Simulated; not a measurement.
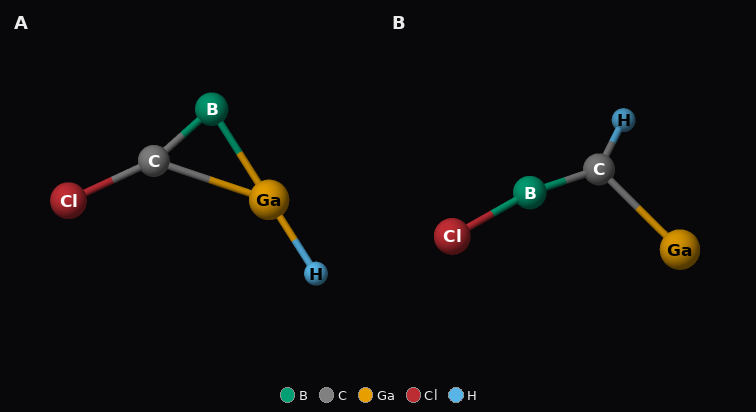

2 stationary structures of one formula. Geometries: PBE0-D4/def2-TZVP. Electronic energies: RHF-CCSD(T) (frozen core)/def2-TZVPP, without zero-point energy. No frequency run is at hand to confirm each as a minimum.

Question: Rank them by energy, lowest first.

Answer: B is lowest (Cs); A lies 2.712 eV above it (Cs).

Timing: of two timed runs behind this (CCSD(T)/def2-TZVPP; inputs of 5 atoms), the shorter needed 43 s of wall time and the longer 45 s, on 2 threads of Arm Neoverse V1. The hosts were shared with other jobs. The program was a development build.
